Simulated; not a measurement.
# ReSb2 (CdI2 type): response to moved atoms and strain

Aim: move atoms of ReSb2 (CdI2 type) or strain its cell, and read the forces, the stress and the rise in energy. The start comes from a prototype table, not from a measured structure.

Computed with an electronic-structure code (DFT PBEsol, scalar-relativistic, plane waves, PAW, unless a step's input says otherwise).

### Step 1. The system as given

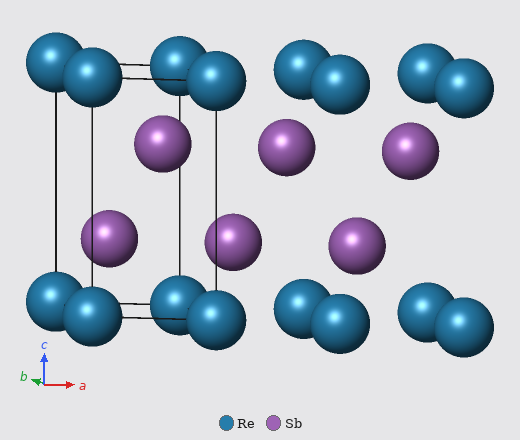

The starting structure, seen slightly off an axis (rhenium blue, antimony purple). 3×1×1 cells are drawn. Atoms on the faces are drawn again on the opposite ones.

Structure file:

```cif
data_structure
_symmetry_space_group_name_H-M 'P 1'
_symmetry_Int_Tables_number 1
_cell_length_a 3.4032
_cell_length_b 3.4032
_cell_length_c 6.4400
_cell_angle_alpha 90.000
_cell_angle_beta 90.000
_cell_angle_gamma 120.000
_cell_volume 64.60
loop_
_atom_site_label
_atom_site_type_symbol
_atom_site_fract_x
_atom_site_fract_y
_atom_site_fract_z
_atom_site_occupancy
Re1 Re 0.00000 0.00000 0.00000 1
Sb1 Sb 0.33333 0.66667 0.28892 1
Sb2 Sb 0.66667 0.33333 0.71108 1
```

This cell comes from an earlier session at PBEsol: 21.532 Å³/atom at 0.00 GPa, on a 10×10×6 mesh.

The changes: atom 1 (Re) moved 0.08 Å along x; strain e5 = -0.02, atoms carried along.

### Step 2. Atom 1 (Re) moved 0.08 Å along x

Contents of input.yaml:

```yaml
crystal:
  lattice:
    - [3.4032429157, 0.0, 0.0]
    - [-1.7016214579, 2.9472948203, 0.0]
    - [0.0, 0.0, 6.4399591335]
  atoms:
    - { symbol: Re, position: [0.0235069908, 0.0, 0.0] }
    - { symbol: Sb, position: [0.3333333333, 0.6666666667, 0.288921489] }
    - { symbol: Sb, position: [0.6666666667, 0.3333333333, 0.711078511] }
basis:
  ecutwfc: 420
  ecutrho_ratio: 4
kpoints:
  mp_grid: { grid: [10, 10, 6] }
hamiltonian:
  xc: pbesol
scf:
  occupations: { method: gaussian, width: 0.05 }
output:
  forces: true
  stress: true
  eigenvalues: true
```

The log of the run, shortened:

```text
Warning: RAYON_NUM_THREADS=4 ignored (pool sized by the plan → 4); use --threads N
[...]
Pseudopotentials: kind: paw
Pseudopotential: Re, paw, valence charge 15, recommended cutoff 420 eV (normal), Re.paw
Pseudopotential: Sb, paw, valence charge 15, recommended cutoff 420 eV (normal), Sb.paw
Functional definition: PBEsol
[...]
Crystal: 3 atoms, lattice volume = 64.595 Å³
Basis set: ecut = 420 eV, 1281 PW (Γ), exchange–correlation on 48×48×90 points (8 copies of the dense FFT grid, shifted against one another)
Bands: 27, of which v1, the nominal top of the filled ones, is band 23 counted from 1 (22 counted from 0)
Symmetry: 2 space group operations
Space group: C2 (ITA 5), of the structure as read, at distance tolerance 4.0e-5 Å
k-points: 172 of 600 (time reversal used)
[...]
SCF iter   1: F=—  HF=-23552.265508 eV  |F-HF|=—  |Δ(HF+E_count)|=         —  Δρ=5.55e-3  dr2=3.11e-2  ethr=1.77e-3  ⟨swp⟩=6.1  Hψ=19762  notcnv=0
[...]
SCF iter   7: F=-23552.261135 eV  HF=-23552.261135 eV  |F-HF|=3.82e-9  |Δ(HF+E_count)|=   1.59e-8  Δρ=3.92e-6  dr2=1.31e-8  ethr=2.22e-10  ⟨swp⟩=6.2  Hψ=16944  notcnv=0
[...]
SCF converged after 7 iterations
Free energy (F): -23552.261135 eV
[...]
E sigma→0 (E₀):  -23552.259493 eV
Entropy (-TS):   -0.003283 eV (-1.094 meV/atom)
Fermi energy:    15.287436 eV
[...]
--- Forces (eV/Å), atoms counted from 1 ---
  atom   1  Re    -0.57724857    -0.00000000     0.00000000
  atom   2  Sb     0.28862612    -0.02597240     0.03881414
  atom   3  Sb     0.28862612     0.02597240    -0.03881414
[...]
--- Stress (GPa, compression-positive) ---
        0.154847       0.000000       0.000000
        0.000000       0.084916      -0.267251
        0.000000      -0.267251       0.422568
  P = ⅓ Tr σ = 0.2208 GPa (2.208 kbar)
--- Band table (eV; the first three rows and the last of 172) ---
  k-point 0: bands = ["-64.6930", "-26.6530", "-26.5635", "-26.5618", "-13.8056", "-13.8053", "-13.7960", "-13.7952", "-13.7295", "-13.7283", "-13.7270", "-13.7192", "-13.7000", "-13.6994", "2.1573", "4.8640", "8.0689", "12.9137", "12.9161", "13.1515", "14.3052", "14.3113", "16.9779", [...]
[...]
```

Wall time 10 s (4 threads of an Arm CPU, shared host); peak memory 0.57 GiB.

In short: volume 21.532 Å³/atom, pressure 0.22 GPa, no gap.

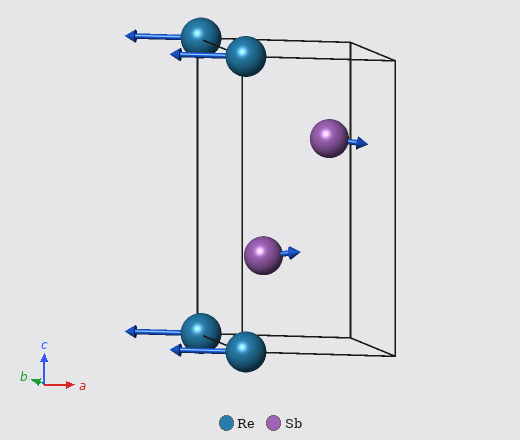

Forces on the atoms; the longest arrow is 0.58 eV/Å.

### Step 3. Strain e5 = -0.02, atoms carried along

input.yaml: that of step 2 with these lines changed.

```diff
@@ -2,7 +2,7 @@
   lattice:
-    - [3.4032429157, 0.0, 0.0]
-    - [-1.7016214579, 2.9472948203, 0.0]
-    - [0.0, 0.0, 6.4399591335]
+    - [3.4032429157, 0.0, -0.0340324292]
+    - [-1.7016214579, 2.9472948203, 0.0170162146]
+    - [-0.0643995913, 0.0, 6.4399591335]
   atoms:
-    - { symbol: Re, position: [0.0235069908, 0.0, 0.0] }
+    - { symbol: Re, position: [0.0, 0.0, 0.0] }
     - { symbol: Sb, position: [0.3333333333, 0.6666666667, 0.288921489] }
```

The log of the run, shortened:

```text
Warning: RAYON_NUM_THREADS=4 ignored (pool sized by the plan → 4); use --threads N
[...]
Pseudopotentials: kind: paw
Pseudopotential: Re, paw, valence charge 15, recommended cutoff 420 eV (normal), Re.paw
Pseudopotential: Sb, paw, valence charge 15, recommended cutoff 420 eV (normal), Sb.paw
Functional definition: PBEsol
[...]
Crystal: 3 atoms, lattice volume = 64.589 Å³
Basis set: ecut = 420 eV, 1267 PW (Γ), exchange–correlation on 48×48×90 points (8 copies of the dense FFT grid, shifted against one another)
Bands: 27, of which v1, the nominal top of the filled ones, is band 23 counted from 1 (22 counted from 0)
Symmetry: 2 space group operations
Space group: P-1 (ITA 2), of the structure as read, at distance tolerance 4.0e-5 Å
k-points: 304 of 600
[...]
SCF iter   1: F=—  HF=-23552.281110 eV  |F-HF|=—  |Δ(HF+E_count)|=         —  Δρ=5.51e-3  dr2=3.10e-2  ethr=1.77e-3  ⟨swp⟩=6.1  Hψ=34947  notcnv=0
[...]
SCF converged after 7 iterations
Free energy (F): -23552.276738 eV
[...]
E sigma→0 (E₀):  -23552.275213 eV
Entropy (-TS):   -0.003051 eV (-1.017 meV/atom)
Fermi energy:    15.289370 eV
[...]
--- Forces (eV/Å), atoms counted from 1 ---
  atom   1  Re     0.00000000     0.00000000     0.00000000
  atom   2  Sb     0.14923521    -0.00547819     0.00337419
  atom   3  Sb    -0.14923521     0.00547819    -0.00337419
[...]
--- Stress (GPa, compression-positive) ---
        0.033281      -0.948746       1.893787
       -0.948746      -0.000654      -0.069277
        1.893787      -0.069277       0.089955
  P = ⅓ Tr σ = 0.0409 GPa (0.409 kbar)
--- Band table (eV; the first three rows and the last of 304) ---
  k-point 0: bands = ["-64.6917", "-26.6498", "-26.5692", "-26.5524", "-13.8046", "-13.8039", "-13.7946", "-13.7943", "-13.7302", "-13.7275", "-13.7260", "-13.7200", "-13.7014", "-13.6971", "2.1580", "4.8676", "8.0684", "12.9007", "12.9195", "13.1653", "14.2882", "14.3558", "16.9784", [...]
[...]
```

It took 11 s on 4 threads of an Arm CPU, shared host; peak memory 0.72 GiB.

Result: volume 21.530 Å³/atom, pressure 0.04 GPa, metallic.

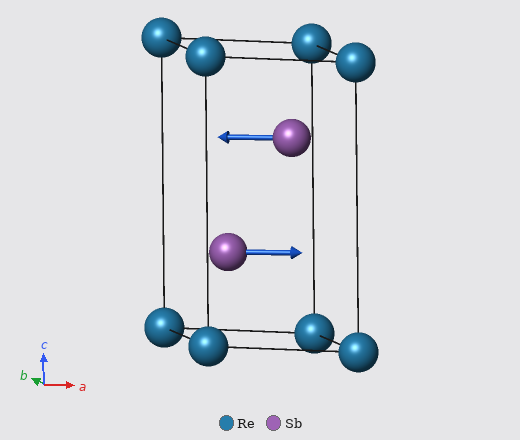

Forces on the atoms; the longest arrow is 0.15 eV/Å.

### Step 4. Results

| change | change of free energy (meV/atom) | largest force (eV/Å) | largest change of stress (GPa) |
| --- | --- | --- | --- |
| atom 1 (Re) moved 0.08 Å along x | 7.67 | 0.577 | 0.38 |
| strain e5 = -0.02, atoms carried along | 2.47 | 0.149 | 1.89 |

Moving atom 1 by 0.08 Å meets a restoring force of 0.577 eV/Å along the move, a force constant of about 7.2 eV/Å². The strain e5 = -0.02 changes that stress component by +1.89 GPa (compression positive), a ratio of 95 GPa; that is a secant over a finite strain with the atoms carried along, not the elastic constant. Not one of these changes lowers the energy. Spin–orbit coupling, which matters for such heavy elements, is left out.
